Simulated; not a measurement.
# Single-point calculation of CH4OSi (charge −1)

- system: CH4OSi, charge −1, multiplicity 2
- method: PBE/def2-TZVP, UKS

The geometry was optimised with PBE0/def2-SVP.

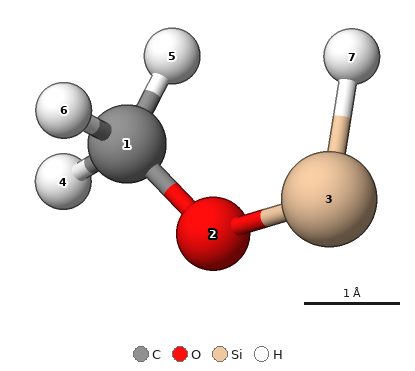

The structure as given in the input (ball-and-stick view, seen at a tilt; atoms are numbered from 1 in the order of the input).

**Input file**
```yaml
crystal:
  periodic: [false, false, false]
  atoms:
    - {symbol: C, position_ang: [-0.536235, 0.383643, -0.371547]}
    - {symbol: O, position_ang: [-0.569280, -0.737962, 0.408031]}
    - {symbol: Si, position_ang: [0.832193, -1.197945, 1.408884]}
    - {symbol: H, position_ang: [-1.488253, 0.504153, -0.939154]}
    - {symbol: H, position_ang: [0.289375, 0.375374, -1.123944]}
    - {symbol: H, position_ang: [-0.394263, 1.330364, 0.207415]}
    - {symbol: H, position_ang: [1.927562, -0.725727, 0.364616]}
basis:
  gaussian: {orbitals: def2-TZVP}
total_charge: -1
magnetization: {spin_polarized: true, initial_magnetization: 1}
hamiltonian: {xc: pbe}
```

Machine: 1 thread of Intel Xeon (Granite Rapids), 32 GiB of memory available, shared host.

Launch command:
```bash
dft run input.yaml --threads 1 --pin off --max-ram 3480MiB --events-out events.jsonl --progress --plain --runs-dir runs
```

**Output**
```
Functional definition: PBE
  name "PBE"
  parameter kappa = 0.804
  parameter beta = 0.06672455060314922
  exchange = pbe_x(kappa = kappa, mu = beta*pi^2/3)
  correlation = pbe_c(beta = beta)
759 factors; their error is unknown
mean field evaluation 1: about -11018.1298 eV, gradient 1.8e1 eV
mean field evaluation 2: about -11016.8869 eV, gradient 2.6e1 eV
mean field evaluation 4: about -11020.0289 eV, gradient 2.8e0 eV
mean field evaluation 8: about -11020.0648 eV, gradient 4.2e-2 eV
mean field evaluation 16: about -11020.0464 eV, gradient 1.2e-4 eV
mean field -11020.04635372 eV, -404.9792338436 hartree, gradient 6.3e-5 eV, S^2 0.755946; 0 other end points of the search recorded, 0 dependent functions left out
reference -11020.04638994 eV, -404.9792351745 hartree; 17, 16 occupied and 106, 107 virtual orbitals, 759 factors
Total energy: -11020.04638994 eV, -404.9792351745 hartree
```

**Results in brief**

| quantity | value |
| --- | --- |
| outcome | converged |
| total energy | −404.979235 hartree |
| basis functions | 123 |
| ⟨S²⟩ | 0.756 |
| SCF solution under orbital rotations | stable |
| wall time | 1.8 s |
| peak memory | 0.16 GiB |
